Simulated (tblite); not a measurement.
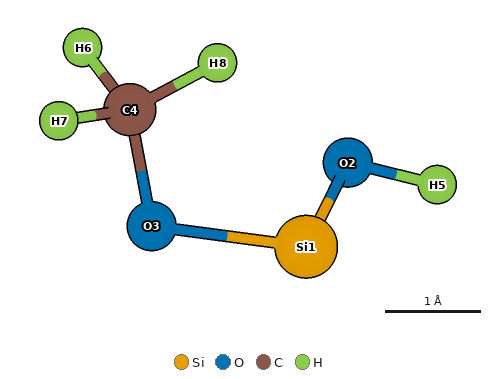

*The structure as given in the input (ball-and-stick view, seen at a tilt; atoms are numbered from 1 in the order of the input).*

CH4O2Si: geometry relaxation

System: CH4O2Si, multiplicity 3.
Method: GFN2-xTB geometry optimisation, gas phase (tblite 0.8.0).

**Input file**
```
{"job": {"kind": "relax", "xc": "GFN2-xTB", "basis": "xTB"}, "charge": 0, "multiplicity": 3}
Si     1.190612    -0.832537    -0.191230
O      2.079650     0.601192    -0.115477
O     -0.294232    -0.697549    -1.032161
C     -1.267275    -0.019724    -0.315123
H      2.957886     0.422476     0.332548
H     -1.329614     1.012690    -0.732900
H     -2.280382    -0.485378    -0.504934
H     -1.067595     0.025143     0.777566
```

The first line tells a small driver script what to run in tblite; the rest is the geometry in Å.

Hardware: 1 CPU thread, shared host.

Launch command:
```bash
OMP_NUM_THREADS=1 python <driver script> task.json out
```

**Log**
```
step      E/eV     max force
  0    -379.54905    1.995
  1    -379.70794    1.074
  2    -379.74962    0.521
  3    -379.76773    0.565
  4    -379.78458    0.539
  5    -379.80032    0.486
  6    -379.81407    0.386
  7    -379.82100    0.219
  8    -379.82460    0.164
  9    -379.82662    0.132
 10    -379.82761    0.120
 11    -379.82799    0.060
 12    -379.82813    0.036
 13    -379.82826    0.037
 14    -379.82851    0.069
 15    -379.82888    0.096
 16    -379.82937    0.098
 17    -379.82996    0.086
 18    -379.83081    0.097
 19    -379.83205    0.145
 20    -379.83359    0.178
 21    -379.83500    0.146
 22    -379.83596    0.077
 23    -379.83673    0.090
 24    -379.83756    0.083
 25    -379.83849    0.103
 26    -379.83915    0.099
 27    -379.83907    0.125
 28    -379.84008    0.068
 29    -379.84039    0.058
 30    -379.84122    0.049
 31    -379.84152    0.048
 32    -379.84177    0.051
 33    -379.84188    0.046
 34    -379.84211    0.043
 35    -379.84248    0.056
 36    -379.84322    0.080
 37    -379.84432    0.117
 38    -379.84573    0.144
 39    -379.84748    0.143
 40    -379.84882    0.278
 41    -379.85048    0.420
 42    -379.85398    0.155
 43    -379.85558    0.123
 44    -379.85755    0.244
 45    -379.85882    0.171
 46    -379.86365    0.335
 47    -379.86766    0.213
 48    -379.86688    0.548
 49    -379.87103    0.107
 50    -379.87296    0.112
 51    -379.85486    1.290
 52    -379.87785    0.160
 53    -379.88033    0.101
 54    -379.86206    1.262
 55    -379.88310    0.069
 56    -379.88473    0.061
 57    -379.88001    0.792
 58    -379.88667    0.087
 59    -379.88751    0.124
 60    -379.88819    0.336
 61    -379.88890    0.166
 62    -379.88934    0.119
 63    -379.89027    0.078
 64    -379.89052    0.080
 65    -379.89072    0.057
 66    -379.89095    0.040
 67    -379.89109    0.092
 68    -379.89130    0.059
 69    -379.89143    0.033
 70    -379.89151    0.012
 71    -379.89154    0.019
 72    -379.89156    0.022
 73    -379.89160    0.018
 74    -379.89162    0.011
 75    -379.89163    0.012
 76    -379.89165    0.018
 77    -379.89167    0.024
 78    -379.89171    0.029
 79    -379.89177    0.031
 80    -379.89187    0.031
 81    -379.89202    0.030
 82    -379.89222    0.028
 83    -379.89240    0.027
 84    -379.89249    0.016
 85    -379.89251    0.010
 86    -379.89252    0.011
 87    -379.89252    0.003
```

**Trajectory as extended XYZ (Å, eV, eV/Å), 30 frames, from step=0 to step=87**
```
8
Properties=species:S:1:pos:R:3:forces:R:3 step=0 energy=-379.54905
Si    1.1906   -0.8325   -0.1912   -0.6110   0.1740  -1.0910
O     2.0796    0.6012   -0.1155    1.4120  -0.9460   0.9370
O    -0.2942   -0.6975   -1.0322    1.5550  -0.3690   1.1940
C    -1.2673   -0.0197   -0.3151   -1.5870   0.7370  -0.2520
H     2.9579    0.4225    0.3325   -1.5050   0.5940  -0.8480
H    -1.3296    1.0127   -0.7329    0.0450  -0.3920   0.4650
H    -2.2804   -0.4854   -0.5049    0.9740   0.1990   0.2640
H    -1.0676    0.0251    0.7776   -0.2820   0.0030  -0.6690
8
Properties=species:S:1:pos:R:3:forces:R:3 step=3 energy=-379.76773
Si    1.1848   -0.8290   -0.2330    0.4180  -0.3620  -0.1150
O     2.0914    0.5646   -0.0991   -0.0190  -0.0670   0.0140
O    -0.2559   -0.7005   -0.9786   -0.2880   0.1270   0.1380
C    -1.2997   -0.0002   -0.3198    0.1640  -0.0060  -0.0310
H     2.9389    0.4412    0.3186    0.0730   0.1470  -0.0080
H    -1.3298    1.0087   -0.7182   -0.0450   0.2160   0.0000
H    -2.2529   -0.4869   -0.4997   -0.0230  -0.1900  -0.1010
H    -1.0877    0.0286    0.7479   -0.2800   0.1340   0.1020
8
Properties=species:S:1:pos:R:3:forces:R:3 step=6 energy=-379.81407
Si    1.2326   -0.8812   -0.2799   -0.0660  -0.1230  -0.0350
O     2.0869    0.5352   -0.0920    0.1260   0.0100   0.0250
O    -0.2576   -0.6899   -0.9314    0.2460  -0.0960  -0.2750
C    -1.3016    0.0139   -0.3198   -0.1330   0.0240   0.1550
H     2.9486    0.4732    0.3141   -0.0440   0.0670  -0.0390
H    -1.3378    1.0349   -0.7099   -0.0460  -0.0950  -0.0370
H    -2.2384   -0.5131   -0.5141    0.0420   0.0780  -0.1320
H    -1.1437    0.0533    0.7512   -0.1270   0.1360   0.3380
8
Properties=species:S:1:pos:R:3:forces:R:3 step=9 energy=-379.82662
Si    1.2440   -0.9021   -0.2949   -0.0290   0.0660   0.0080
O     2.0896    0.5238   -0.0910   -0.0230  -0.0720  -0.0370
O    -0.2470   -0.6877   -0.9345   -0.0420   0.1080   0.0630
C    -1.3037    0.0159   -0.3078    0.0740  -0.0540   0.0240
H     2.9522    0.4873    0.3115    0.0220   0.0100   0.0000
H    -1.3436    1.0327   -0.7101    0.0030  -0.1050   0.0090
H    -2.2315   -0.5144   -0.5296    0.0280   0.0460  -0.0390
H    -1.1709    0.0708    0.7747   -0.0330   0.0020  -0.0270
8
Properties=species:S:1:pos:R:3:forces:R:3 step=12 energy=-379.82813
Si    1.2430   -0.9020   -0.2961    0.0010  -0.0090   0.0280
O     2.0907    0.5185   -0.0932    0.0230   0.0100  -0.0250
O    -0.2464   -0.6809   -0.9317    0.0130   0.0160   0.0120
C    -1.3015    0.0134   -0.3044   -0.0240   0.0090  -0.0010
H     2.9532    0.4900    0.3105    0.0070  -0.0050  -0.0050
H    -1.3441    1.0260   -0.7097    0.0040   0.0170   0.0010
H    -2.2287   -0.5117   -0.5348   -0.0110  -0.0140  -0.0140
H    -1.1772    0.0731    0.7777   -0.0110  -0.0240   0.0040
8
Properties=species:S:1:pos:R:3:forces:R:3 step=15 energy=-379.82888
Si    1.2432   -0.9032   -0.2890    0.0030   0.0310   0.0340
O     2.0971    0.5165   -0.1023    0.0280  -0.0100  -0.0190
O    -0.2437   -0.6714   -0.9245    0.0420  -0.0670  -0.0540
C    -1.3055    0.0140   -0.3033   -0.0170   0.0150  -0.0010
H     2.9564    0.4904    0.3086    0.0040  -0.0050  -0.0050
H    -1.3437    1.0267   -0.7083   -0.0310   0.0300   0.0250
H    -2.2297   -0.5142   -0.5417    0.0060   0.0040  -0.0100
H    -1.1849    0.0675    0.7788   -0.0350   0.0010   0.0300
8
Properties=species:S:1:pos:R:3:forces:R:3 step=18 energy=-379.83081
Si    1.2408   -0.8976   -0.2580   -0.0100   0.0500  -0.0020
O     2.1211    0.5117   -0.1334    0.0260  -0.0180  -0.0080
O    -0.2333   -0.6555   -0.9159   -0.0710  -0.0620   0.0250
C    -1.3156    0.0152   -0.3010    0.0750  -0.0320  -0.0330
H     2.9673    0.4883    0.3031    0.0320   0.0070   0.0090
H    -1.3486    1.0316   -0.6993   -0.0550   0.0000   0.0750
H    -2.2319   -0.5179   -0.5632    0.0510   0.0310  -0.0020
H    -1.2108    0.0504    0.7859   -0.0480   0.0250  -0.0640
8
Properties=species:S:1:pos:R:3:forces:R:3 step=21 energy=-379.83500
Si    1.2364   -0.8779   -0.2009    0.0050   0.0300  -0.0470
O     2.1755    0.4967   -0.1944    0.0390  -0.0080   0.0100
O    -0.2221   -0.6411   -0.8936   -0.1060   0.0070   0.1000
C    -1.3266    0.0149   -0.3023   -0.0110  -0.0270   0.0080
H     2.9938    0.4874    0.2932    0.0330   0.0200   0.0120
H    -1.3692    1.0442   -0.6663    0.0270  -0.0370   0.0140
H    -2.2260   -0.5207   -0.6065   -0.0190   0.0090  -0.0470
H    -1.2729    0.0230    0.7891    0.0310   0.0060  -0.0500
8
Properties=species:S:1:pos:R:3:forces:R:3 step=24 energy=-379.83756
Si    1.2375   -0.8604   -0.1652    0.0280   0.0510  -0.0220
O     2.2260    0.4775   -0.2428    0.0380  -0.0160   0.0150
O    -0.2206   -0.6269   -0.8584    0.0320  -0.0690  -0.0350
C    -1.3422    0.0134   -0.3001   -0.0780   0.0120   0.0250
H     3.0196    0.4930    0.2852    0.0030   0.0150   0.0060
H    -1.3818    1.0504   -0.6384    0.0360   0.0060  -0.0420
H    -2.2230   -0.5233   -0.6513   -0.0630   0.0220  -0.0210
H    -1.3264    0.0025    0.7893    0.0040  -0.0230   0.0750
8
Properties=species:S:1:pos:R:3:forces:R:3 step=27 energy=-379.83907
Si    1.2390   -0.8220   -0.1198    0.0480   0.0740  -0.0320
O     2.2990    0.4541   -0.3034    0.0080  -0.0740   0.0560
O    -0.2220   -0.6227   -0.8199   -0.0140  -0.0240  -0.0060
C    -1.3708    0.0094   -0.2944    0.0570  -0.0110  -0.0110
H     3.0554    0.5004    0.2782   -0.0600   0.0290  -0.0340
H    -1.3908    1.0555   -0.6090    0.0210  -0.0210  -0.0180
H    -2.2320   -0.5181   -0.7110    0.0190   0.0720   0.1000
H    -1.3887   -0.0303    0.7976   -0.0790  -0.0450  -0.0560
8
Properties=species:S:1:pos:R:3:forces:R:3 step=30 energy=-379.84122
Si    1.2392   -0.8272   -0.1423    0.0000  -0.0470  -0.0050
O     2.2800    0.4641   -0.2809    0.0160   0.0290  -0.0230
O    -0.2274   -0.6393   -0.8358   -0.0230   0.0200   0.0300
C    -1.3605    0.0093   -0.2962   -0.0060  -0.0150  -0.0100
H     3.0459    0.5022    0.2861   -0.0200   0.0150   0.0100
H    -1.3799    1.0513   -0.6237    0.0450  -0.0150   0.0120
H    -2.2381   -0.5094   -0.6842    0.0000   0.0150   0.0100
H    -1.3702   -0.0247    0.7953   -0.0110  -0.0030  -0.0240
8
Properties=species:S:1:pos:R:3:forces:R:3 step=33 energy=-379.84188
Si    1.2438   -0.8239   -0.1405    0.0080   0.0060   0.0080
O     2.2978    0.4581   -0.2950   -0.0130  -0.0140  -0.0180
O    -0.2296   -0.6413   -0.8227    0.0100  -0.0190  -0.0050
C    -1.3660    0.0082   -0.2945    0.0010  -0.0010   0.0030
H     3.0522    0.5106    0.2873   -0.0450   0.0090   0.0020
H    -1.3741    1.0509   -0.6184    0.0240   0.0050   0.0240
H    -2.2424   -0.5036   -0.6936    0.0050   0.0040  -0.0170
H    -1.3926   -0.0328    0.7958    0.0110   0.0090   0.0050
8
Properties=species:S:1:pos:R:3:forces:R:3 step=36 energy=-379.84322
Si    1.2517   -0.8250   -0.1385   -0.0480   0.0210   0.0070
O     2.3121    0.4476   -0.3220   -0.0270  -0.0400  -0.0170
O    -0.2300   -0.6505   -0.8067    0.0070  -0.0630  -0.0130
C    -1.3690    0.0054   -0.2919    0.0620   0.0340   0.0110
H     3.0379    0.5280    0.2922   -0.0160   0.0350   0.0110
H    -1.3518    1.0509   -0.6017   -0.0230   0.0460  -0.0240
H    -2.2443   -0.4923   -0.7095    0.0140   0.0120  -0.0330
H    -1.4175   -0.0379    0.7964    0.0310  -0.0450   0.0580
8
Properties=species:S:1:pos:R:3:forces:R:3 step=39 energy=-379.84748
Si    1.2568   -0.8354   -0.1533   -0.0750  -0.1110   0.0110
O     2.3074    0.4347   -0.3686    0.0840  -0.0110   0.0820
O    -0.2407   -0.7112   -0.7971   -0.0980   0.0080   0.0500
C    -1.3506   -0.0001   -0.2872   -0.0030   0.0560   0.0130
H     2.9567    0.5804    0.3188   -0.0340   0.0940  -0.0780
H    -1.2685    1.0497   -0.5737   -0.0580   0.0210  -0.0760
H    -2.2489   -0.4448   -0.7220    0.1090   0.0640  -0.0230
H    -1.4232   -0.0470    0.8013    0.0760  -0.1200   0.0200
8
Properties=species:S:1:pos:R:3:forces:R:3 step=42 energy=-379.85398
Si    1.2527   -0.8623   -0.1713    0.0310  -0.0440   0.0190
O     2.2843    0.4277   -0.3764    0.0820  -0.0500   0.1220
O    -0.2528   -0.7409   -0.7965    0.0030  -0.0100  -0.0030
C    -1.3331    0.0037   -0.2821   -0.0410   0.0340   0.0570
H     2.9014    0.6175    0.3318   -0.0770   0.0620  -0.1170
H    -1.2270    1.0506   -0.5743   -0.0350   0.0070  -0.0020
H    -2.2379   -0.4170   -0.7225    0.0080   0.0510   0.0140
H    -1.3986   -0.0530    0.8096    0.0280  -0.0510  -0.0900
8
Properties=species:S:1:pos:R:3:forces:R:3 step=45 energy=-379.85882
Si    1.2564   -0.9054   -0.1995    0.0500   0.0530   0.0260
O     2.2570    0.4118   -0.3891    0.0700  -0.0770   0.1240
O    -0.2667   -0.7889   -0.7904    0.0360   0.0390  -0.0240
C    -1.3094    0.0087   -0.2744    0.0110  -0.0430  -0.0720
H     2.8115    0.6802    0.3469   -0.1050   0.0080  -0.1340
H    -1.1582    1.0517   -0.5656   -0.0130  -0.0390   0.0480
H    -2.2280   -0.3702   -0.7227   -0.0310   0.0520   0.0310
H    -1.3735   -0.0616    0.8131   -0.0180   0.0070   0.0010
8
Properties=species:S:1:pos:R:3:forces:R:3 step=48 energy=-379.86688
Si    1.2759   -0.9321   -0.1554   -0.0950   0.0940  -0.0270
O     2.3237    0.3187   -0.4558    0.1760   0.1290   0.5020
O    -0.2562   -0.8192   -0.7400   -0.0450  -0.0080  -0.1160
C    -1.2995    0.0009   -0.2683   -0.0550   0.0780   0.1140
H     2.6943    0.7973    0.3042   -0.1760  -0.1820  -0.4650
H    -1.0931    1.0508   -0.4815    0.1000   0.0680  -0.0160
H    -2.2160   -0.2778   -0.7960    0.1520  -0.1250   0.0710
H    -1.4400   -0.1121    0.8112   -0.0560  -0.0530  -0.0640
8
Properties=species:S:1:pos:R:3:forces:R:3 step=51 energy=-379.85486
Si    1.2632   -0.9236   -0.0679    0.1680   0.2640  -0.1780
O     2.4060    0.2171   -0.4820    0.1040   0.5570   1.1510
O    -0.2371   -0.7839   -0.7210   -0.1020   0.0750   0.0460
C    -1.3096    0.0121   -0.2576   -0.1070  -0.0560  -0.0700
H     2.6741    0.8668    0.2220   -0.2880  -0.7730  -0.9920
H    -1.1085    1.0769   -0.4185    0.0820  -0.1030   0.1140
H    -2.1822   -0.2613   -0.8609    0.1160  -0.0410   0.1420
H    -1.5168   -0.1776    0.8042    0.0250   0.0760  -0.2130
8
Properties=species:S:1:pos:R:3:forces:R:3 step=54 energy=-379.86206
Si    1.2541   -0.8911   -0.0317    0.1550   0.1370  -0.1540
O     2.4519    0.1721   -0.4735    0.1050   0.7120   1.0360
O    -0.2321   -0.7513   -0.7180   -0.0300   0.0120   0.0770
C    -1.3264    0.0134   -0.2610   -0.0730  -0.0270   0.0020
H     2.7077    0.8778    0.1798   -0.2680  -0.8370  -0.9040
H    -1.1277    1.0840   -0.3900   -0.0470  -0.1370   0.0660
H    -2.1799   -0.2787   -0.8786    0.0700   0.0690   0.0550
H    -1.5586   -0.2000    0.7912    0.0870   0.0710  -0.1790
8
Properties=species:S:1:pos:R:3:forces:R:3 step=57 energy=-379.88001
Si    1.2495   -0.8791   -0.0292    0.1100   0.0630  -0.0820
O     2.4586    0.1688   -0.4585    0.0900   0.4610   0.6230
O    -0.2331   -0.7421   -0.7232   -0.0040  -0.0090   0.0540
C    -1.3327    0.0119   -0.2643   -0.0260  -0.0090   0.0180
H     2.7290    0.8714    0.1712   -0.1990  -0.5310  -0.5530
H    -1.1396    1.0820   -0.3884   -0.0580  -0.0680   0.0190
H    -2.1852   -0.2876   -0.8763    0.0300   0.0690   0.0120
H    -1.5574   -0.1990    0.7870    0.0580   0.0250  -0.0900
8
Properties=species:S:1:pos:R:3:forces:R:3 step=60 energy=-379.88819
Si    1.2492   -0.8808   -0.0367    0.0430   0.0160  -0.0350
O     2.4491    0.1786   -0.4489    0.0590   0.1880   0.2600
O    -0.2345   -0.7446   -0.7286    0.0000  -0.0030   0.0290
C    -1.3314    0.0108   -0.2660   -0.0020   0.0030   0.0120
H     2.7316    0.8640    0.1754   -0.1040  -0.2140  -0.2370
H    -1.1423    1.0798   -0.3954   -0.0290  -0.0280   0.0050
H    -2.1893   -0.2882   -0.8685    0.0110   0.0350  -0.0040
H    -1.5434   -0.1932    0.7870    0.0220   0.0030  -0.0290
8
Properties=species:S:1:pos:R:3:forces:R:3 step=63 energy=-379.89027
Si    1.2477   -0.8822   -0.0302    0.0060   0.0000  -0.0100
O     2.4538    0.1677   -0.4379    0.0330   0.0390   0.0390
O    -0.2318   -0.7407   -0.7312   -0.0040   0.0010   0.0120
C    -1.3309    0.0105   -0.2674    0.0020   0.0100   0.0140
H     2.7256    0.8715    0.1606   -0.0450  -0.0460  -0.0440
H    -1.1458    1.0805   -0.3881   -0.0030  -0.0010  -0.0090
H    -2.1898   -0.2819   -0.8715    0.0200   0.0070  -0.0040
H    -1.5397   -0.1991    0.7840   -0.0090  -0.0090   0.0020
8
Properties=species:S:1:pos:R:3:forces:R:3 step=66 energy=-379.89095
Si    1.2463   -0.8824   -0.0118    0.0180   0.0270  -0.0220
O     2.4718    0.1413   -0.4286   -0.0120  -0.0260  -0.0090
O    -0.2252   -0.7304   -0.7296   -0.0150   0.0040   0.0140
C    -1.3310    0.0118   -0.2670   -0.0020   0.0110   0.0130
H     2.7092    0.8878    0.1292   -0.0190   0.0010   0.0100
H    -1.1485    1.0847   -0.3681    0.0070  -0.0090  -0.0080
H    -2.1844   -0.2707   -0.8845    0.0400  -0.0020   0.0040
H    -1.5493   -0.2158    0.7787   -0.0180  -0.0040  -0.0020
8
Properties=species:S:1:pos:R:3:forces:R:3 step=69 energy=-379.89143
Si    1.2488   -0.8867   -0.0107    0.0000   0.0010  -0.0050
O     2.4754    0.1334   -0.4283   -0.0120  -0.0230  -0.0190
O    -0.2234   -0.7307   -0.7256   -0.0090  -0.0050   0.0040
C    -1.3277    0.0135   -0.2644   -0.0030   0.0040   0.0050
H     2.6887    0.8944    0.1186    0.0090   0.0270   0.0170
H    -1.1405    1.0861   -0.3588    0.0050  -0.0080   0.0030
H    -2.1764   -0.2627   -0.8902    0.0150   0.0010  -0.0040
H    -1.5559   -0.2211    0.7777   -0.0060   0.0030  -0.0010
8
Properties=species:S:1:pos:R:3:forces:R:3 step=72 energy=-379.89156
Si    1.2506   -0.8905   -0.0185   -0.0070  -0.0140   0.0080
O     2.4703    0.1391   -0.4318    0.0000   0.0210   0.0070
O    -0.2263   -0.7384   -0.7237    0.0000  -0.0030  -0.0020
C    -1.3253    0.0136   -0.2629    0.0000  -0.0020  -0.0010
H     2.6813    0.8950    0.1249    0.0070  -0.0040  -0.0120
H    -1.1318    1.0846   -0.3601    0.0060  -0.0010   0.0050
H    -2.1740   -0.2598   -0.8890   -0.0060   0.0030  -0.0080
H    -1.5557   -0.2174    0.7794   -0.0010   0.0000   0.0030
8
Properties=species:S:1:pos:R:3:forces:R:3 step=75 energy=-379.89163
Si    1.2513   -0.8967   -0.0231    0.0010   0.0070   0.0020
O     2.4638    0.1442   -0.4326   -0.0120  -0.0010   0.0020
O    -0.2280   -0.7459   -0.7242   -0.0020   0.0010   0.0020
C    -1.3221    0.0132   -0.2623    0.0000  -0.0010  -0.0010
H     2.6715    0.8982    0.1274    0.0060  -0.0010  -0.0040
H    -1.1215    1.0830   -0.3593    0.0060  -0.0030   0.0020
H    -2.1734   -0.2539   -0.8881    0.0040   0.0020   0.0010
H    -1.5525   -0.2157    0.7806   -0.0030  -0.0040  -0.0050
8
Properties=species:S:1:pos:R:3:forces:R:3 step=78 energy=-379.89171
Si    1.2500   -0.8956   -0.0163    0.0100   0.0180  -0.0080
O     2.4664    0.1394   -0.4314   -0.0250  -0.0130   0.0000
O    -0.2275   -0.7463   -0.7227    0.0060  -0.0060   0.0090
C    -1.3220    0.0129   -0.2623    0.0050  -0.0010   0.0060
H     2.6681    0.9035    0.1169    0.0060  -0.0010   0.0010
H    -1.1164    1.0825   -0.3505   -0.0060   0.0000  -0.0040
H    -2.1711   -0.2484   -0.8936    0.0090   0.0080   0.0000
H    -1.5583   -0.2217    0.7781   -0.0040  -0.0050  -0.0060
8
Properties=species:S:1:pos:R:3:forces:R:3 step=81 energy=-379.89202
Si    1.2485   -0.8865    0.0022    0.0190  -0.0040   0.0080
O     2.4674    0.1347   -0.4365   -0.0190  -0.0100  -0.0170
O    -0.2291   -0.7558   -0.7074    0.0220  -0.0160   0.0070
C    -1.3228    0.0108   -0.2600    0.0020   0.0000   0.0080
H     2.6711    0.9135    0.0896    0.0030   0.0050   0.0100
H    -1.0992    1.0781   -0.3230   -0.0250   0.0140  -0.0080
H    -2.1587   -0.2292   -0.9163   -0.0040   0.0190  -0.0060
H    -1.5881   -0.2394    0.7697    0.0020  -0.0070  -0.0020
8
Properties=species:S:1:pos:R:3:forces:R:3 step=84 energy=-379.89249
Si    1.2514   -0.8741    0.0335    0.0050  -0.0110   0.0110
O     2.4639    0.1322   -0.4523    0.0060   0.0060  -0.0070
O    -0.2267   -0.7679   -0.6781   -0.0020  -0.0020   0.0040
C    -1.3246    0.0078   -0.2562    0.0020   0.0070  -0.0050
H     2.6836    0.9202    0.0535   -0.0030   0.0000   0.0020
H    -1.0878    1.0737   -0.2858   -0.0020   0.0080   0.0020
H    -2.1364   -0.2021   -0.9519   -0.0100  -0.0010   0.0010
H    -1.6342   -0.2635    0.7557    0.0040  -0.0060  -0.0070
8
Properties=species:S:1:pos:R:3:forces:R:3 step=87 energy=-379.89252
Si    1.2520   -0.8750    0.0363    0.0000   0.0010  -0.0010
O     2.4644    0.1305   -0.4526   -0.0010   0.0000   0.0010
O    -0.2256   -0.7671   -0.6772    0.0000   0.0000   0.0020
C    -1.3242    0.0083   -0.2565    0.0010   0.0020  -0.0010
H     2.6808    0.9211    0.0506    0.0000   0.0000   0.0000
H    -1.0881    1.0746   -0.2837    0.0010   0.0020   0.0010
H    -2.1358   -0.2005   -0.9530   -0.0020  -0.0020   0.0000
H    -1.6346   -0.2657    0.7542    0.0000  -0.0010   0.0000
```

**Key numbers**

| quantity | value |
| --- | --- |
| outcome | converged |
| total energy | −379.8925 eV |
| wall time | 0.74 s |
| peak memory | 0.18 GiB |

Hardware: one thread of Arm Neoverse V2. The machine was shared with other jobs.
